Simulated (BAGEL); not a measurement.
**PBE0/aug-cc-pVDZ (density fitting with qzvpp-jkfit) run of SiH3Cl (SiClH3)**

Aim: the energy change on altering one bond length of SiH3Cl (SiClH3) at PBE0/aug-cc-pVDZ (density fitting with qzvpp-jkfit), from 2 runs. 

Program for the calculation: BAGEL 1.2.2.

1 further run of the same task is left out (it didn't finish).

## (1) The molecule

SiH3Cl: 5 atoms, total charge 0, spin state singlet. SMILES: `[H][Si]([H])([H])Cl`. The shape is that of a GFN2-xTB optimisation.

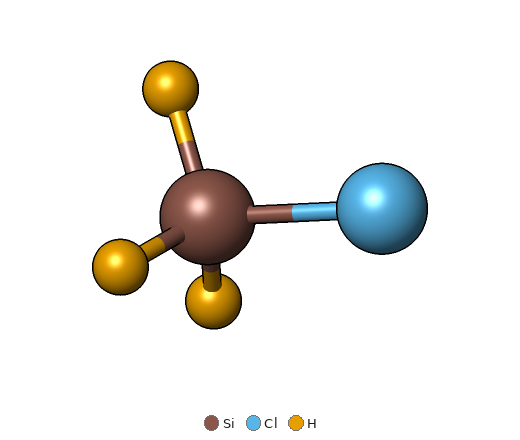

Viewed from a chosen angle; silicon brown, chlorine blue, hydrogen amber.

## (2) A single-point energy at PBE0/aug-cc-pVDZ (density fitting with qzvpp-jkfit)

calc.json

```json
{ "bagel": [

{
  "title": "molecule",
  "basis": "aug-cc-pvdz.json",
  "df_basis": "qzvpp-jkfit",
  "angstrom": true,
  "geometry": [
    { "atom": "Si", "xyz": [    0.000290,    0.001940,   -0.129410 ] },
    { "atom": "Cl", "xyz": [    0.010690,   -0.020840,    1.880630 ] },
    { "atom": "H", "xyz": [    1.382330,    0.011210,   -0.594910 ] },
    { "atom": "H", "xyz": [   -0.700750,    1.203700,   -0.566480 ] },
    { "atom": "H", "xyz": [   -0.692550,   -1.196020,   -0.589840 ] }
  ]
},
{
  "title": "ks",
  "xc_func": "pbe0"
},
{
  "title": "print",
  "file": "orbitals.molden",
  "orbitals": true
}

]}
```

The basis set aug-cc-pVDZ is read from a file made from the Basis Set Exchange's data (not shown).

On the command line:

```console
$ BAGEL_NUM_THREADS=1 BAGEL calc.json > calc.out
```

Standard output:

```text
* using 1 threads per process

  ===============================================================
  ===============================================================

  *** Geometry ***

  { "atom" : "Si", "xyz" : [      0.000548,      0.003666,     -0.244549 ] },
  { "atom" : "Cl", "xyz" : [      0.020201,     -0.039382,      3.553876 ] },
  { "atom" : "H", "xyz" : [      2.612225,      0.021184,     -1.124217 ] },
  { "atom" : "H", "xyz" : [     -1.324226,      2.274663,     -1.070492 ] },
  { "atom" : "H", "xyz" : [     -1.308730,     -2.260150,     -1.114636 ] },

  Number of auxiliary basis functions:      310

  Since a DF basis is specified, we compute 2- and 3-index integrals:
    o Being stored without compression. Storage requirement is 0.016 GB

  Number of basis functions:       81
  Number of electrons      :       34

    * METHOD: MOLECULE                             0.07

  *** Kohn-Sham DFT ***

    * Removing 7112 points whose weight is below 1.00e-10
    * Grid points: 67418

  === Nuclear Repulsion ===
    88.0988482975

       - DIIS with orbital gradients will be used.

  === KS iteration (pbe0 / aug-cc-pvdz.json) ===
      0       -733.27368373          0.11318814           0.14
      1       -732.38569443          0.09655726           0.13
      2       -731.20336251          0.08120166           0.13
      3       -747.24920383          0.09017632           0.13
      4       -751.08946570          0.01812582           0.13
      5       -751.24745301          0.00408534           0.13
      6       -751.24903785          0.00350205           0.13
      7       -751.25328646          0.00034404           0.13
      8       -751.25333041          0.00002218           0.13
      9       -751.25333062          0.00000660           0.13
     10       -751.25333064          0.00000119           0.13
     11       -751.25333064          0.00000025           0.13
     12       -751.25333064          0.00000005           0.13
     13       -751.25333064          0.00000001           0.13
     14       -751.25333064          0.00000000           0.13
    * SCF iteration converged.

    * Permanent dipole moment:
           (    0.000932,    -0.006506,     0.501108) a.u.

    * METHOD: KS                                   2.21

    * METHOD: PRINT                                0.01

  ===============================================================
```

It took 2.4 s on 1 thread of Arm Neoverse V2, shared host; peak memory 0.27 GiB.

## (3) The distorted shape, same level

dft.json

```json
{ "bagel" : [

{
  "title" : "molecule",
  "basis" : "aug-cc-pvdz.json",
  "df_basis" : "qzvpp-jkfit",
  "angstrom" : true,
  "geometry" : [
    { "atom" : "Si", "xyz" : [    0.104197,    0.181602,   -0.060358 ] },
    { "atom" : "Cl", "xyz" : [    0.114597,    0.158822,    1.949682 ] },
    { "atom" : "H", "xyz" : [    1.486237,    0.190872,   -0.525858 ] },
    { "atom" : "H", "xyz" : [   -0.596843,    1.383362,   -0.497428 ] },
    { "atom" : "H", "xyz" : [   -0.692550,   -1.196020,   -0.589840 ] }
  ]
},
{
  "title" : "ks",
  "xc_func" : "pbe0"
},
{
  "title" : "print",
  "file" : "orbitals.molden",
  "orbitals" : true
}

]}
```

The basis set aug-cc-pVDZ is read from a file made from the Basis Set Exchange's data (not shown).

On the command line:

```console
$ BAGEL_NUM_THREADS=1 BAGEL dft.json > dft.out
```

Standard output:

```text
* using 1 threads per process

  ===============================================================
  ===============================================================

  *** Geometry ***

  { "atom" : "Si", "xyz" : [      0.196904,      0.343178,     -0.114060 ] },
  { "atom" : "Cl", "xyz" : [      0.216557,      0.300130,      3.684365 ] },
  { "atom" : "H", "xyz" : [      2.808581,      0.360696,     -0.993728 ] },
  { "atom" : "H", "xyz" : [     -1.127870,      2.614175,     -0.940003 ] },
  { "atom" : "H", "xyz" : [     -1.308730,     -2.260150,     -1.114636 ] },

  Number of auxiliary basis functions:      310

  Since a DF basis is specified, we compute 2- and 3-index integrals:
    o Being stored without compression. Storage requirement is 0.016 GB

  Number of basis functions:       81
  Number of electrons      :       34

    * METHOD: MOLECULE                             0.07

  *** Kohn-Sham DFT ***

    * Removing 6934 points whose weight is below 1.00e-10
    * Grid points: 67596

  === Nuclear Repulsion ===
    87.2297128886

       - DIIS with orbital gradients will be used.

  === KS iteration (pbe0 / aug-cc-pvdz.json) ===
      0       -732.71990797          0.10702056           0.14
      1       -732.42998024          0.09517446           0.14
      2       -731.33979173          0.08041918           0.14
      3       -747.42800356          0.08689309           0.14
      4       -751.10091683          0.01662066           0.14
      5       -751.23775582          0.00453900           0.14
      6       -751.24130489          0.00333391           0.14
      7       -751.24509340          0.00022469           0.14
      8       -751.24511560          0.00002807           0.14
      9       -751.24511585          0.00000728           0.14
     10       -751.24511587          0.00000168           0.14
     11       -751.24511587          0.00000053           0.14
     12       -751.24511587          0.00000010           0.14
     13       -751.24511587          0.00000003           0.14
     14       -751.24511587          0.00000001           0.14
    * SCF iteration converged.

    * Permanent dipole moment:
           (   -0.051114,    -0.096142,     0.442473) a.u.

    * METHOD: KS                                   2.30

    * METHOD: PRINT                                0.01

  ===============================================================
```

Wall time 2.5 s (1 thread of Arm Neoverse V2, shared host); peak memory 0.27 GiB.

## (4) What came out

Level: PBE0/aug-cc-pVDZ (density fitting with qzvpp-jkfit).

```
                                                          quantity          value
                                         first shape: total energy  -751.25333 Eh
                                        first shape: dipole moment         1.27 D
                                          first shape: HOMO energy       -9.03 eV
                                          first shape: LUMO energy       -0.30 eV
                                        first shape: HOMO–LUMO gap        8.73 eV
                                     distorted shape: total energy  -751.24512 Eh
                                    distorted shape: dipole moment         1.16 D
                                      distorted shape: HOMO energy       -8.85 eV
                                      distorted shape: LUMO energy       -0.33 eV
                                    distorted shape: HOMO–LUMO gap        8.52 eV
energy change with the Si1–H5 bond stretched from 1.458 to 1.677 Å       0.224 eV
```

What this shows: With the Si1–H5 bond stretched from 1.458 to 1.677 Å the energy rises by 0.22 eV (5.2 kcal/mol). The first shape isn't relaxed at this level, so the change isn't measured from a minimum.
